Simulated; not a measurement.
A series of calculations on SiPH6F

## 1. Relaxation

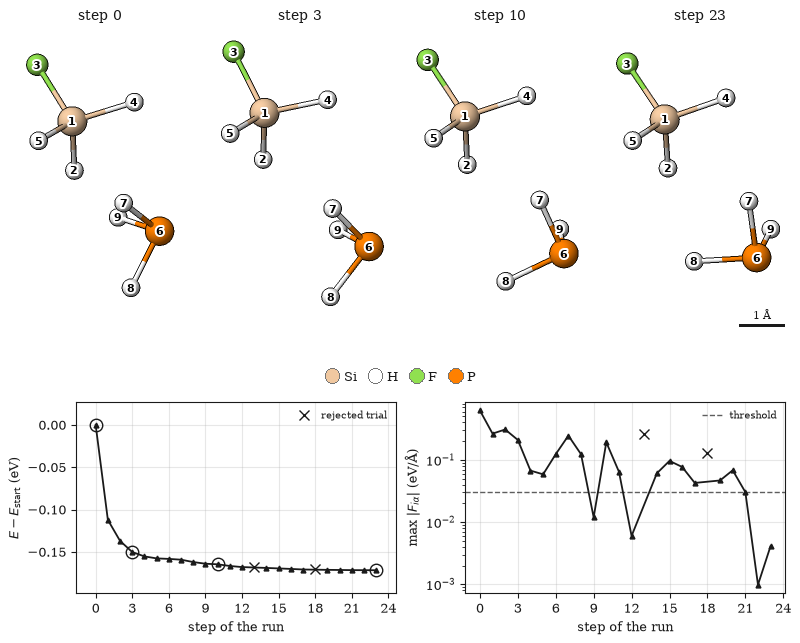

Frames of a relaxation of SiPH6F, marked on the history of the run. A ball-and-stick model, seen from a free direction.

The run was meant to prepare an end point of a later path (reaction) calculation, from a guessed geometry; whether the relaxed structure still is that end point isn't judged here.

Computed with an electronic-structure code, RKS PBE/def2-SVP.

Input file:
```yaml
crystal:
  periodic: [false, false, false]
  atoms:
    - { symbol: Si, position_ang: [0.266915, -0.020398, -0.055721] }
    - { symbol: H, position_ang: [0.422235, 0.081115, 1.406375] }
    - { symbol: F, position_ang: [1.75498, 0.046493, -0.746767] }
    - { symbol: H, position_ang: [-0.544374, 1.135273, -0.558647] }
    - { symbol: H, position_ang: [-0.367076, -1.3331, -0.404101] }
    - { symbol: P, position_ang: [-2.81322, 0.239767, 1.34098] }
    - { symbol: H, position_ang: [-2.79317, -0.670736, 0.223756] }
    - { symbol: H, position_ang: [-3.197005, -0.817778, 2.244166] }
    - { symbol: H, position_ang: [-1.431086, 0.027262, 1.639958] }
basis:
  gaussian: { orbitals: def2-SVP }
hamiltonian:
  xc: pbe
relax:
  f_tol: 0.03
  max_steps: 50
```

Command:
```bash
dft run input.yaml --threads 2 --pin off --max-ram 3072MiB --backend cpu --events-out ev --progress --plain --runs-dir out
```

What happens along the run?

Answer. The atom that moves furthest after the best rigid fit is H9 (1.22 Å). Largest moves by element: H 1.22 Å, P 0.67 Å, F 0.23 Å, Si 0.18 Å. Some distances before and after: Si1–H2 1.474 → 1.500 Å, P6–H9 1.430 → 1.442 Å. After 21 accepted moves (23 points after the start) the energy has fallen by 0.172 eV. The largest force component goes from 0.62 to 0.0041 eV/Å. The line search rejected the trial steps at points 13, 18 of the run, counted from 0. The forces were under the threshold at step 9 (counted from 0), but the run went on from there. From step 0 to 3: H9 moves most (0.53 Å), energy −0.150 eV. From step 3 to 10: H8 moves most (0.69 Å), energy −0.014 eV. From step 10 to 23: H8 moves most (0.56 Å), energy −0.007 eV.

## 2. Relaxation

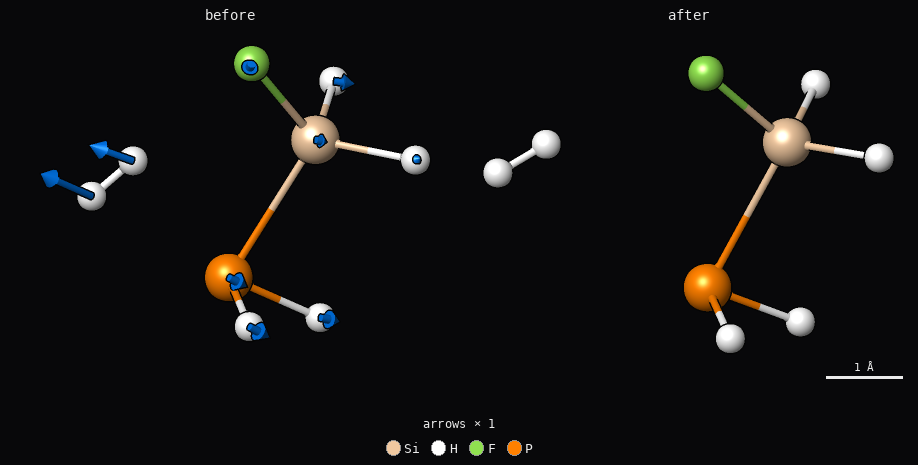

The structure of SiPH$_{6}$F before (left) and after (right) a relaxation, at one scale. The blue arrows give the displacements, at their true length.

Style: ball-and-stick. Shown at a tilt.

The run was meant to prepare an end point of a later path (reaction) calculation, from a guessed geometry; whether the relaxed structure still is that end point isn't judged here.

These are results of RKS PBE/def2-SVP, not measurements.

Input
```yaml
crystal:
  periodic: [false, false, false]
  atoms:
    - { symbol: Si, position_ang: [-0.578722, -0.092618, -0.370063] }
    - { symbol: H, position_ang: [0.06952, 0.172113, 2.211986] }
    - { symbol: F, position_ang: [0.892741, 0.026247, 0.36776] }
    - { symbol: H, position_ang: [-0.665124, 1.056452, -1.336977] }
    - { symbol: H, position_ang: [-0.558356, -1.386701, -1.13868] }
    - { symbol: P, position_ang: [-2.259231, 0.109566, 1.046665] }
    - { symbol: H, position_ang: [-3.158033, -0.283927, -0.021968] }
    - { symbol: H, position_ang: [-2.125503, -1.243467, 1.529971] }
    - { symbol: H, position_ang: [-0.319093, 0.330235, 2.801306] }
basis:
  gaussian: { orbitals: def2-SVP }
hamiltonian:
  xc: pbe
relax:
  f_tol: 0.03
  max_steps: 50
```

Launched with:
```bash
dft run input.yaml --threads 2 --pin off --max-ram 3072MiB --backend cpu --events-out ev --progress --plain --runs-dir out
```

Question: What changed between the two?

Answer: H9 moves most after the best rigid fit: 1.01 Å. By element the largest moves are H 1.01 Å, P 0.36 Å, F 0.29 Å, Si 0.20 Å. Some distances before and after: Si1–P6 2.207 → 2.272 Å, H2–H9 0.723 → 0.769 Å, P6–H7 1.451 → 1.445 Å. Bond angles that change, for instance: F3–Si1–P6 112.7° → 108.2°. Over 10 geometry steps the energy falls by 24.9 kJ/mol. The largest force component goes from 1.6 to 0.023 eV/Å. The run took 14 s on 2 threads of Arm Neoverse V2 (shared host), peak memory 0.14 GiB.

## 3. Path

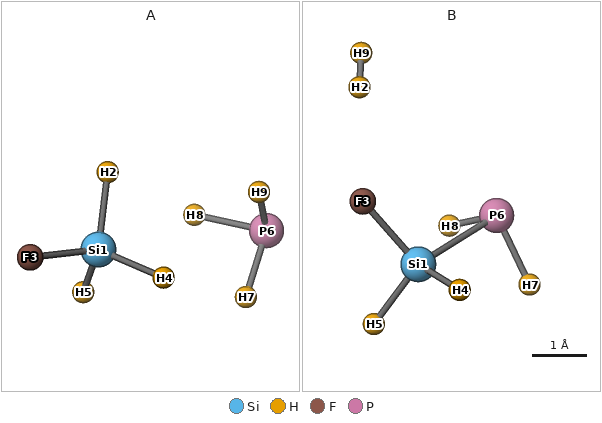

The two relaxed end points of a path for SiPH₆F, made up at the start of SiH3F and PH3. Style: ball-and-stick. Shown from a free direction.

Level of theory: RKS PBE/def2-SVP.

Run with 5 movable images; climbing image; force threshold 0.05 eV/Å; iteration limit 60.

Start:
```xyz
9

Si    0.3986   -0.1493   -0.0846
H     0.5822   -0.0313    1.3999
F     1.8784   -0.1640   -0.7914
H    -0.3685    1.0269   -0.6132
H    -0.3038   -1.4304   -0.4263
P    -3.2598   -0.1266    1.6597
H    -3.0636   -0.1237    0.2319
H    -2.3136   -1.1972    1.8504
H    -2.2517    0.8834    1.8636
```

End:
```xyz
9

Si   -0.6039   -0.3010   -0.5084
H     0.3176    0.7918    2.7459
F     0.6514    0.2291    0.4188
H    -0.6574    0.5345   -1.7577
H    -0.3194   -1.7354   -0.8588
P    -2.5317    0.0294    0.6483
H    -3.2749   -0.5744   -0.4341
H    -2.4136   -1.2198    1.3579
H     0.1301    0.9337    3.4780
```

> Predict the minimum-energy path and its barrier.

The two ends have nearly the same energy, and the highest point, image 3, lies 2.05 eV above the start. Image 5 lies below both ends, at −0.01 eV, which points to an intermediate minimum that so few images don't resolve. Breaking: P6–H9 (1.44 → 1.98 at the top → 3.99 Å), Si1–H2 (1.50 → 1.75 at the top → 3.55 Å). Forming: H2–H9 (3.01 → 0.98 at the top → 0.77 Å), Si1–P6 (4.05 → 2.53 at the top → 2.27 Å). The band is converged.

Energies of the converged images:

```tsv
image	path (Å)	E (eV)
0	0.00	0.000
1	2.31	0.012
2	4.61	0.011
3	6.92	2.046
4	9.45	0.007
5	11.98	-0.008
6	14.53	-0.002
```

The geometry at the top of the path:

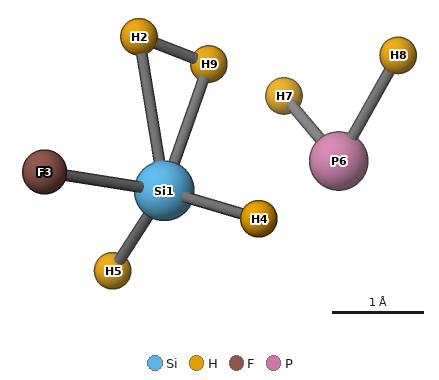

Limits of the set-up: the start holds two separate molecules, 3.0 Å apart at their closest, whose relative position is a soft coordinate and is computed without a dispersion correction.
